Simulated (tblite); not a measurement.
**C7H13ClSi: geometry relaxation (part 1 of 4)**

System: C7H13ClSi.
Method: GFN2-xTB geometry optimisation, gas phase (tblite 0.8.0).

It belongs to a series of runs on one base structure; here: C replaced by Si.

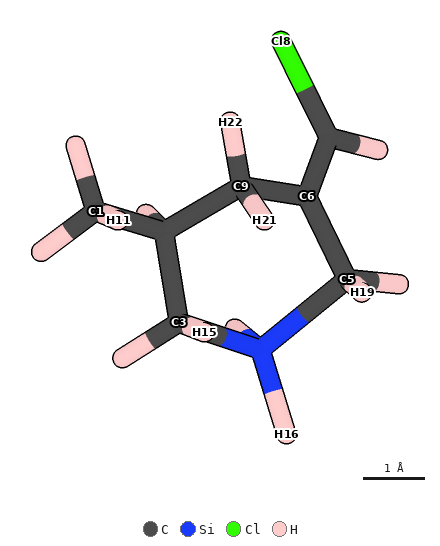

*The structure as given in the input (stick view, seen at a tilt; atoms are numbered from 1 in the order of the input).*

Bond lengths as drawn: C–C 1.33 to 1.54 Å, C–Cl 1.77 Å, C–H 1.09 to 1.13 Å, C–Si 1.87 to 1.89 Å and H–Si 1.46 to 1.48 Å.

Key numbers:

- outcome: converged
- total energy: −758.9008 eV
- hardware: 1 CPU thread, shared host
- wall time: 0.81 s
- peak memory: 0.18 GiB

The input:
```
{"job": {"kind": "relax", "xc": "GFN2-xTB", "basis": "xTB"}, "charge": 0, "multiplicity": 1}
C     -2.445700     0.683200     0.024000
C     -1.040000     0.247600    -0.326200
C     -1.007100    -1.258100    -0.108200
Si     0.703400    -1.821100    -0.599400
C      1.844300    -0.772500     0.488200
C      1.359400     0.631300     0.225100
C      2.130200     1.563100    -0.329900
Cl     1.528900     3.203600    -0.601500
C     -0.049800     0.896100     0.654100
H     -2.591900     1.775800    -0.221000
H     -2.599800     0.511400     1.102900
H     -3.225500     0.083100    -0.523900
H     -0.821800     0.547000    -1.348000
H     -1.794100    -1.772200    -0.700800
H     -1.110400    -1.440600     0.979200
H      0.923200    -3.238500    -0.335700
H      0.980500    -1.460500    -2.006400
H      2.898500    -0.930800     0.271100
H      1.558800    -0.999200     1.537800
H      3.154400     1.286100    -0.600300
H     -0.165200     0.316200     1.613600
H     -0.240400     1.968500     0.804400
```

The first line tells a small driver script what to run in tblite; the rest is the geometry in Å.

Run as:
```bash
OMP_NUM_THREADS=1 python <driver script> task.json out
```

What the program printed:
```
step      E/eV     max force
  0    -758.41723    1.435
  1    -758.57981    0.776
  2    -758.68056    0.587
  3    -758.72138    0.617
  4    -758.76271    0.381
  5    -758.78241    0.313
  6    -758.80251    0.286
  7    -758.81767    0.301
  8    -758.82896    0.215
  9    -758.83803    0.206
 10    -758.84748    0.223
 11    -758.85767    0.228
 12    -758.86615    0.184
 13    -758.87120    0.136
 14    -758.87414    0.100
 15    -758.87640    0.110
 16    -758.87821    0.083
 17    -758.87949    0.088
 18    -758.88045    0.079
 19    -758.88132    0.066
 20    -758.88207    0.061
 21    -758.88266    0.064
 22    -758.88319    0.080
 23    -758.88384    0.079
 24    -758.88476    0.079
 25    -758.88594    0.100
 26    -758.88721    0.095
 27    -758.88833    0.079
 28    -758.88920    0.083
 29    -758.88997    0.072
 30    -758.89082    0.073
 31    -758.89174    0.081
 32    -758.89260    0.063
 33    -758.89332    0.053
 34    -758.89398    0.053
 35    -758.89474    0.077
 36    -758.89565    0.089
 37    -758.89644    0.063
 38    -758.89693    0.048
 39    -758.89728    0.043
 40    -758.89763    0.064
 41    -758.89797    0.061
 42    -758.89823    0.033
 43    -758.89843    0.030
 44    -758.89861    0.035
 45    -758.89879    0.036
 46    -758.89894    0.029
 47    -758.89904    0.023
 48    -758.89912    0.020
 49    -758.89920    0.021
 50    -758.89929    0.023
 51    -758.89939    0.023
 52    -758.89948    0.022
 53    -758.89956    0.021
 54    -758.89963    0.016
 55    -758.89968    0.012
 56    -758.89971    0.012
 57    -758.89975    0.014
 58    -758.89981    0.020
 59    -758.89987    0.018
 60    -758.89993    0.016
 61    -758.89998    0.013
 62    -758.90004    0.019
 63    -758.90012    0.023
 64    -758.90022    0.023
 65    -758.90031    0.023
 66    -758.90038    0.016
 67    -758.90044    0.016
 68    -758.90049    0.015
 69    -758.90054    0.014
 70    -758.90058    0.012
 71    -758.90062    0.013
 72    -758.90066    0.014
 73    -758.90070    0.015
 74    -758.90075    0.014
 75    -758.90078    0.012
 76    -758.90081    0.010
```

Trajectory as extended XYZ (Å, eV, eV/Å), 37 of the 77 frames kept, from step=0 to step=76:
```
22
Properties=species:S:1:pos:R:3:forces:R:3 step=0 energy=-758.41723
C    -2.4457    0.6832    0.0240   -1.1530   0.8380  -0.1700
C    -1.0400    0.2476   -0.3262   -0.6740   0.1150   0.5780
C    -1.0071   -1.2581   -0.1082    0.1130  -0.3810  -0.2470
Si    0.7034   -1.8211   -0.5994    0.6200  -0.5930  -0.7710
C     1.8443   -0.7725    0.4882   -0.7850   0.5290   0.2740
C     1.3594    0.6313    0.2251    0.4490   0.2940   0.1620
C     2.1302    1.5631   -0.3299   -0.0100  -0.2560   0.1070
Cl    1.5289    3.2036   -0.6015    0.6250  -0.7510  -0.0650
C    -0.0498    0.8961    0.6541    0.0990  -0.8550   0.6350
H    -2.5919    1.7758   -0.2210   -0.0250  -1.1190   0.3810
H    -2.5998    0.5114    1.1029   -0.1240   0.2750  -0.4650
H    -3.2255    0.0831   -0.5239    0.7990   0.6790   0.4180
H    -0.8218    0.5470   -1.3480    0.1670  -0.1380  -0.1530
H    -1.7941   -1.7722   -0.7008    0.3560   0.3480   0.6370
H    -1.1104   -1.4406    0.9792   -0.5010  -0.1300  -0.6320
H     0.9232   -3.2385   -0.3357    0.0260  -0.1530  -0.0030
H     0.9805   -1.4605   -2.0064   -0.0460  -0.1560   0.1600
H     2.8985   -0.9308    0.2711   -0.1410   0.1700   0.3130
H     1.5588   -0.9992    1.5378    0.7530   0.0170  -0.4960
H     3.1544    1.2861   -0.6003   -0.4250   0.7560  -0.1100
H    -0.1652    0.3162    1.6136   -0.1540   0.9800  -0.4810
H    -0.2404    1.9685    0.8044    0.0320  -0.4680  -0.0730
22
Properties=species:S:1:pos:R:3:forces:R:3 step=2 energy=-758.68056
C    -2.4769    0.7050    0.0247    0.4430  -0.2990   0.2430
C    -1.0642    0.2507   -0.3102    0.0990  -0.0770  -0.0690
C    -0.9967   -1.2670   -0.1174    0.2950   0.1870  -0.1050
Si    0.7247   -1.8415   -0.6253    0.0750  -0.0830   0.0400
C     1.8242   -0.7554    0.4894    0.0740  -0.1650  -0.2310
C     1.3652    0.6348    0.2390    0.0990   0.2910   0.0080
C     2.1326    1.5601   -0.3285   -0.3830  -0.3000   0.2670
Cl    1.5552    3.1738   -0.6050    0.3290  -0.1550  -0.1310
C    -0.0463    0.8755    0.6674   -0.1490   0.1590  -0.3390
H    -2.5965    1.7441   -0.2082   -0.2380   0.4700   0.0050
H    -2.6082    0.5243    1.0860   -0.3160   0.2040   0.1590
H    -3.2003    0.1076   -0.5118   -0.1840   0.0340  -0.1860
H    -0.8165    0.5397   -1.3468   -0.0370  -0.1400   0.2970
H    -1.7843   -1.7613   -0.6781   -0.1000  -0.0440   0.0680
H    -1.1317   -1.4483    0.9542   -0.2790  -0.2350  -0.2180
H     0.9252   -3.2480   -0.3356    0.0820  -0.2890   0.0060
H     0.9799   -1.4667   -2.0042    0.0750  -0.0680  -0.2870
H     2.8862   -0.9220    0.2857   -0.2040   0.2190   0.1840
H     1.5882   -0.9996    1.5238    0.3250  -0.0890   0.0620
H     3.1410    1.3175   -0.6065    0.1760   0.3890  -0.1990
H    -0.1727    0.3508    1.6052   -0.1920   0.1890   0.4760
H    -0.2386    1.9454    0.8014    0.0070  -0.1990  -0.0500
22
Properties=species:S:1:pos:R:3:forces:R:3 step=4 energy=-758.76271
C    -2.4715    0.7047    0.0343    0.0670   0.0710  -0.0550
C    -1.0677    0.2475   -0.3048    0.2690  -0.1080   0.0120
C    -0.9790   -1.2640   -0.1278   -0.1240  -0.1140  -0.0080
Si    0.7391   -1.8564   -0.6358   -0.0690  -0.0360   0.0730
C     1.8163   -0.7547    0.4798    0.0970  -0.2170   0.0750
C     1.3628    0.6379    0.2527   -0.0250  -0.0940  -0.1000
C     2.1275    1.5521   -0.3213    0.0340  -0.1270   0.0710
Cl    1.5848    3.1536   -0.6144    0.0340   0.2960  -0.1440
C    -0.0513    0.8706    0.6605   -0.0770   0.0460   0.2370
H    -2.6108    1.7513   -0.2007   -0.0600   0.1950   0.0360
H    -2.6299    0.5410    1.0895   -0.2260   0.0750   0.2970
H    -3.1980    0.1213   -0.5159   -0.1700  -0.0310  -0.1340
H    -0.8161    0.5293   -1.3321   -0.0350   0.0050   0.0080
H    -1.7839   -1.7581   -0.6643   -0.0370  -0.0570  -0.1880
H    -1.1564   -1.4651    0.9308   -0.0270  -0.1740   0.0020
H     0.9308   -3.2682   -0.3355    0.0710  -0.1510  -0.0270
H     0.9839   -1.4740   -2.0192    0.0800  -0.1050  -0.2070
H     2.8731   -0.9059    0.3014    0.2060   0.1580  -0.0760
H     1.6200   -1.0048    1.5200    0.0700  -0.1150   0.1070
H     3.1407    1.3541   -0.6191    0.1410   0.0900  -0.0770
H    -0.1866    0.3794    1.6245   -0.1290   0.1030   0.2030
H    -0.2384    1.9278    0.7967   -0.0880   0.2920  -0.1050
22
Properties=species:S:1:pos:R:3:forces:R:3 step=6 energy=-758.80251
C    -2.4680    0.7078    0.0381   -0.2630   0.1080   0.0340
C    -1.0584    0.2408   -0.2991   -0.1850   0.0450   0.1590
C    -0.9774   -1.2704   -0.1331   -0.1390  -0.1740   0.0350
Si    0.7427   -1.8669   -0.6386   -0.0150  -0.0840  -0.0870
C     1.8184   -0.7654    0.4797    0.0970  -0.0110   0.1140
C     1.3586    0.6315    0.2560    0.0740  -0.0320  -0.0300
C     2.1293    1.5444   -0.3157    0.0490   0.0670  -0.0260
Cl    1.6020    3.1594   -0.6273   -0.0140   0.1050  -0.0480
C    -0.0562    0.8724    0.6704    0.0780   0.0740   0.2060
H    -2.6205    1.7645   -0.1945    0.0940  -0.1400   0.0610
H    -2.6534    0.5545    1.1041   -0.0630   0.0510  -0.1350
H    -3.2045    0.1282   -0.5243    0.0810   0.1130   0.0620
H    -0.8171    0.5247   -1.3253    0.0310   0.0430  -0.0460
H    -1.7859   -1.7598   -0.6697   -0.0040  -0.0260  -0.2540
H    -1.1703   -1.4843    0.9194    0.0420  -0.1380   0.0680
H     0.9379   -3.2865   -0.3374    0.0430   0.0000  -0.0590
H     0.9904   -1.4849   -2.0371    0.0350  -0.1660   0.0570
H     2.8791   -0.8885    0.3042    0.1960   0.0760  -0.1380
H     1.6401   -1.0145    1.5245   -0.0020  -0.1130   0.0630
H     3.1474    1.3771   -0.6293   -0.0180  -0.0780   0.0260
H    -0.2013    0.4001    1.6465   -0.0660   0.0990   0.0570
H    -0.2436    1.9353    0.7875   -0.0490   0.1790  -0.1220
22
Properties=species:S:1:pos:R:3:forces:R:3 step=8 energy=-758.82896
C    -2.4772    0.7143    0.0440   -0.0570  -0.0050   0.0380
C    -1.0615    0.2381   -0.2862   -0.1820   0.0440   0.0890
C    -0.9834   -1.2832   -0.1354   -0.0290   0.0360   0.0090
Si    0.7446   -1.8790   -0.6441    0.0280   0.0310   0.0270
C     1.8273   -0.7746    0.4844    0.0560   0.1180  -0.0270
C     1.3593    0.6258    0.2583    0.0730   0.1300   0.0920
C     2.1325    1.5430   -0.3127   -0.0640   0.0810  -0.0210
Cl    1.6148    3.1693   -0.6401   -0.0240  -0.1050   0.0340
C    -0.0566    0.8796    0.6867    0.0050   0.0280  -0.0930
H    -2.6226    1.7695   -0.1866    0.1090  -0.0590   0.0100
H    -2.6767    0.5681    1.1083   -0.0280  -0.0050  -0.1390
H    -3.2067    0.1397   -0.5281    0.0260   0.0740   0.0530
H    -0.8168    0.5231   -1.3190   -0.0160   0.0070   0.1680
H    -1.7881   -1.7631   -0.6904    0.0430   0.0160  -0.1700
H    -1.1789   -1.5091    0.9147    0.0250  -0.1320   0.0260
H     0.9463   -3.3013   -0.3429    0.0230   0.0580  -0.0670
H     0.9980   -1.5045   -2.0478    0.0130  -0.1650   0.1380
H     2.8943   -0.8700    0.2981    0.0050  -0.0050  -0.0900
H     1.6560   -1.0295    1.5319    0.0150  -0.0670  -0.0520
H     3.1517    1.3897   -0.6357   -0.0890  -0.1590   0.0690
H    -0.2168    0.4225    1.6691    0.0270   0.1230  -0.0140
H    -0.2499    1.9509    0.7727    0.0430  -0.0440  -0.0820
22
Properties=species:S:1:pos:R:3:forces:R:3 step=11 energy=-758.85767
C    -2.4898    0.7212    0.0521    0.1270  -0.0300  -0.0150
C    -1.0784    0.2363   -0.2619    0.2010  -0.1060  -0.0210
C    -0.9935   -1.2920   -0.1364    0.0950   0.0360  -0.0060
Si    0.7483   -1.8827   -0.6390   -0.0110   0.1260   0.1740
C     1.8421   -0.7680    0.4850   -0.0650   0.0460  -0.0720
C     1.3640    0.6342    0.2741   -0.1250  -0.0080   0.0390
C     2.1288    1.5498   -0.3117   -0.0330  -0.0850   0.0490
Cl    1.6221    3.1691   -0.6492   -0.0620   0.0020   0.0150
C    -0.0586    0.8892    0.6936   -0.0540  -0.0250  -0.0260
H    -2.6096    1.7729   -0.1785    0.0390   0.1460  -0.0430
H    -2.7075    0.5794    1.1036   -0.0670  -0.0590   0.1770
H    -3.2113    0.1586   -0.5286   -0.1250  -0.0380  -0.0790
H    -0.8210    0.5232   -1.2893   -0.0610   0.0090   0.0490
H    -1.7809   -1.7623   -0.7337    0.1280   0.0820   0.0560
H    -1.1851   -1.5539    0.9100   -0.0690  -0.0560  -0.1300
H     0.9585   -3.3077   -0.3579    0.0080   0.0620  -0.0030
H     1.0086   -1.5484   -2.0423    0.0230  -0.0640  -0.0060
H     2.9099   -0.8522    0.2785   -0.1200  -0.0240  -0.0200
H     1.6758   -1.0529    1.5289    0.0750   0.0490  -0.1270
H     3.1445    1.3782   -0.6321   -0.0210  -0.1080   0.0410
H    -0.2271    0.4646    1.6890    0.0760   0.0820  -0.0100
H    -0.2501    1.9629    0.7451    0.0410  -0.0380  -0.0410
22
Properties=species:S:1:pos:R:3:forces:R:3 step=13 energy=-758.87120
C    -2.4915    0.7232    0.0567   -0.0110  -0.0030   0.0230
C    -1.0794    0.2301   -0.2485    0.0630  -0.0100  -0.0150
C    -0.9921   -1.2945   -0.1373    0.0800  -0.0290   0.0080
Si    0.7510   -1.8775   -0.6272    0.0150  -0.0040  -0.0190
C     1.8452   -0.7594    0.4806   -0.0600  -0.0420  -0.0090
C     1.3599    0.6397    0.2857   -0.0770  -0.0820  -0.0770
C     2.1238    1.5492   -0.3083    0.0060  -0.0520   0.0390
Cl    1.6220    3.1664   -0.6523   -0.0510   0.0390   0.0030
C    -0.0621    0.8926    0.6951    0.0010   0.0140   0.0890
H    -2.5985    1.7807   -0.1763    0.0430  -0.0080   0.0060
H    -2.7276    0.5817    1.1083   -0.0080  -0.0330   0.0600
H    -3.2193    0.1686   -0.5321   -0.0040   0.0250  -0.0210
H    -0.8267    0.5239   -1.2700   -0.0110   0.0130  -0.1220
H    -1.7677   -1.7559   -0.7539    0.0860   0.0470   0.0440
H    -1.1936   -1.5824    0.8988   -0.0950  -0.0060  -0.0670
H     0.9656   -3.3057   -0.3663    0.0030   0.0620   0.0560
H     1.0156   -1.5776   -2.0372    0.0160  -0.0070  -0.0190
H     2.9095   -0.8444    0.2659   -0.0640   0.0040  -0.0470
H     1.6919   -1.0623    1.5183    0.0480   0.0720   0.0010
H     3.1375    1.3636   -0.6265   -0.0020  -0.0600   0.0280
H    -0.2271    0.4939    1.6986    0.0380   0.0020   0.0720
H    -0.2470    1.9655    0.7269   -0.0160   0.0580  -0.0330
22
Properties=species:S:1:pos:R:3:forces:R:3 step=15 energy=-758.87640
C    -2.4916    0.7231    0.0600   -0.0220  -0.0110   0.0220
C    -1.0764    0.2278   -0.2452   -0.0670   0.0590  -0.0040
C    -0.9862   -1.2959   -0.1374    0.0020   0.0210   0.0020
Si    0.7533   -1.8762   -0.6246    0.0200  -0.0570  -0.0920
C     1.8426   -0.7589    0.4779   -0.0070  -0.0320   0.0110
C     1.3540    0.6375    0.2854    0.0030  -0.0120  -0.0530
C     2.1217    1.5459   -0.3046   -0.0110   0.0210  -0.0020
Cl    1.6195    3.1663   -0.6529   -0.0120  -0.0330   0.0200
C    -0.0637    0.8947    0.6995   -0.0010   0.0300   0.0170
H    -2.5921    1.7830   -0.1750    0.0410  -0.0760   0.0430
H    -2.7348    0.5805    1.1132    0.0340  -0.0160  -0.0510
H    -3.2221    0.1737   -0.5345    0.0520   0.0450   0.0220
H    -0.8294    0.5244   -1.2697    0.0040  -0.0070  -0.0420
H    -1.7580   -1.7508   -0.7580    0.0200  -0.0050  -0.0470
H    -1.2030   -1.5926    0.8908   -0.0560   0.0060   0.0220
H     0.9683   -3.3016   -0.3653    0.0110   0.0060   0.0740
H     1.0190   -1.5878   -2.0368    0.0140   0.0100  -0.0200
H     2.9046   -0.8416    0.2589   -0.0070   0.0100  -0.0690
H     1.7008   -1.0608    1.5150    0.0090   0.0450   0.0740
H     3.1347    1.3552   -0.6230   -0.0170  -0.0330   0.0220
H    -0.2247    0.5043    1.7066    0.0120  -0.0060   0.0560
H    -0.2467    1.9688    0.7189   -0.0190   0.0350  -0.0070
22
Properties=species:S:1:pos:R:3:forces:R:3 step=17 energy=-758.87949
C    -2.4921    0.7222    0.0629    0.0240  -0.0110  -0.0030
C    -1.0771    0.2293   -0.2436   -0.0220   0.0090   0.0060
C    -0.9829   -1.2954   -0.1373   -0.0450   0.0250  -0.0120
Si    0.7553   -1.8781   -0.6275   -0.0160  -0.0150  -0.0130
C     1.8405   -0.7606    0.4769    0.0100   0.0090   0.0080
C     1.3498    0.6351    0.2820    0.0100   0.0240   0.0230
C     2.1198    1.5448   -0.3024   -0.0170   0.0040  -0.0180
Cl    1.6165    3.1649   -0.6519    0.0110  -0.0430   0.0200
C    -0.0652    0.8979    0.7034   -0.0120   0.0050  -0.0410
H    -2.5855    1.7809   -0.1715    0.0110  -0.0040   0.0460
H    -2.7373    0.5781    1.1144    0.0320  -0.0220  -0.0250
H    -3.2215    0.1791   -0.5353    0.0150   0.0050   0.0000
H    -0.8313    0.5245   -1.2718   -0.0030  -0.0100   0.0530
H    -1.7504   -1.7479   -0.7640   -0.0070  -0.0130  -0.0700
H    -1.2121   -1.5984    0.8869   -0.0100   0.0260   0.0130
H     0.9709   -3.2989   -0.3595    0.0160  -0.0500   0.0710
H     1.0222   -1.5935   -2.0385    0.0170   0.0170  -0.0440
H     2.9011   -0.8392    0.2496    0.0020   0.0040  -0.0480
H     1.7068   -1.0567    1.5174    0.0020   0.0300   0.0350
H     3.1320    1.3473   -0.6192   -0.0140   0.0010   0.0050
H    -0.2222    0.5106    1.7147    0.0010   0.0230  -0.0290
H    -0.2477    1.9735    0.7136   -0.0030  -0.0130   0.0240
22
Properties=species:S:1:pos:R:3:forces:R:3 step=19 energy=-758.88132
C    -2.4914    0.7213    0.0644    0.0160   0.0060  -0.0090
C    -1.0788    0.2305   -0.2419    0.0410  -0.0420   0.0000
C    -0.9840   -1.2942   -0.1381   -0.0200  -0.0270  -0.0250
Si    0.7553   -1.8802   -0.6298   -0.0210   0.0080   0.0470
C     1.8398   -0.7609    0.4770   -0.0050   0.0170  -0.0030
C     1.3478    0.6349    0.2817   -0.0050   0.0000   0.0370
C     2.1177    1.5441   -0.3024    0.0000  -0.0310  -0.0100
Cl    1.6153    3.1618   -0.6501    0.0080   0.0110   0.0020
C    -0.0666    0.9000    0.7036    0.0010  -0.0130  -0.0160
H    -2.5805    1.7795   -0.1661   -0.0110   0.0560   0.0340
H    -2.7367    0.5750    1.1136    0.0140  -0.0330   0.0330
H    -3.2203    0.1827   -0.5359   -0.0180  -0.0190  -0.0240
H    -0.8326    0.5242   -1.2697    0.0010   0.0070   0.0320
H    -1.7461   -1.7468   -0.7727   -0.0120   0.0050  -0.0370
H    -1.2183   -1.6003    0.8851    0.0020   0.0290  -0.0270
H     0.9735   -3.3003   -0.3512    0.0060  -0.0220   0.0510
H     1.0254   -1.5962   -2.0421    0.0070   0.0050  -0.0090
H     2.8992   -0.8376    0.2404   -0.0130   0.0010  -0.0130
H     1.7106   -1.0522    1.5208    0.0150   0.0190  -0.0240
H     3.1294    1.3423   -0.6165    0.0070   0.0180  -0.0120
H    -0.2206    0.5162    1.7174   -0.0110   0.0190  -0.0500
H    -0.2486    1.9758    0.7118   -0.0010  -0.0150   0.0220
22
Properties=species:S:1:pos:R:3:forces:R:3 step=21 energy=-758.88266
C    -2.4902    0.7210    0.0654   -0.0140   0.0110   0.0060
C    -1.0784    0.2291   -0.2408    0.0140  -0.0140  -0.0150
C    -0.9858   -1.2950   -0.1407    0.0080  -0.0340  -0.0260
Si    0.7545   -1.8820   -0.6293    0.0050  -0.0070   0.0320
C     1.8388   -0.7602    0.4767   -0.0090  -0.0020  -0.0120
C     1.3463    0.6349    0.2836    0.0060  -0.0070  -0.0030
C     2.1161    1.5419   -0.3031    0.0140  -0.0050  -0.0060
Cl    1.6154    3.1596   -0.6486    0.0030   0.0350  -0.0070
C    -0.0675    0.9008    0.7027    0.0090  -0.0100   0.0140
H    -2.5776    1.7814   -0.1593   -0.0120   0.0260   0.0300
H    -2.7352    0.5705    1.1145    0.0060  -0.0320   0.0210
H    -3.2198    0.1848   -0.5376   -0.0030   0.0020  -0.0090
H    -0.8331    0.5243   -1.2665    0.0160   0.0190  -0.0280
H    -1.7440   -1.7457   -0.7817   -0.0190   0.0110  -0.0110
H    -1.2234   -1.5998    0.8819   -0.0060   0.0040  -0.0310
H     0.9759   -3.3028   -0.3411   -0.0050   0.0290   0.0280
H     1.0281   -1.5979   -2.0450   -0.0080  -0.0160   0.0610
H     2.8967   -0.8360    0.2328   -0.0110   0.0000   0.0050
H     1.7149   -1.0476    1.5221    0.0180  -0.0040  -0.0300
H     3.1279    1.3403   -0.6154    0.0180   0.0130  -0.0180
H    -0.2205    0.5215    1.7166   -0.0240  -0.0160  -0.0020
H    -0.2494    1.9762    0.7119   -0.0050  -0.0020  -0.0010
```

Hardware: one thread of Intel Xeon Platinum 8581C. The machine was shared with other jobs.
